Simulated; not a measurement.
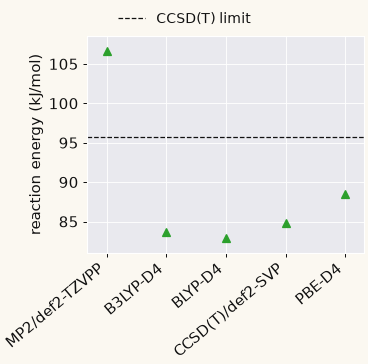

Electronic reaction energy of CH₅B₂I (BB(C)I) + BH₂Cl (BCl) → CH₆B₃Cl (BB(C)BCl) + HI (I) (SMILES in brackets) at several levels (functionals in def2-TZVPP unless a basis is named), isolated molecules at PBE0-D4 triple-zeta geometries, minima by their frequencies, no zero-point or thermal terms. The line is frozen-core CCSD(T) at the basis limit (MP2 extrapolated from triple and quadruple zeta, plus CCSD(T) less MP2 in a smaller set). The distance of MP2/def2-TZVPP and CCSD(T)/def2-SVP to the limit includes basis error. Core potentials past Kr.

Q: What do zero-point energy and temperature add?

A: Zero-point change −7.0 kJ/mol; at 298.15 K and 1 bar the CCSD(T) limit plus thermal terms gives an enthalpy of reaction of 90.6 and a free energy of 94.7 kJ/mol (harmonic PBE0-D4 modes, ideal gas).

Q: What range do the values span, the line included?

A: From 83.0 kJ/mol (BLYP-D4) to 106.6 kJ/mol (MP2/def2-TZVPP).

Known limits of this run: outer-core shells are correlated without core-valence functions, which makes the correlated values less sure; spin-orbit coupling is left out, and with I it can shift these values; one conformer of each flexible molecule.
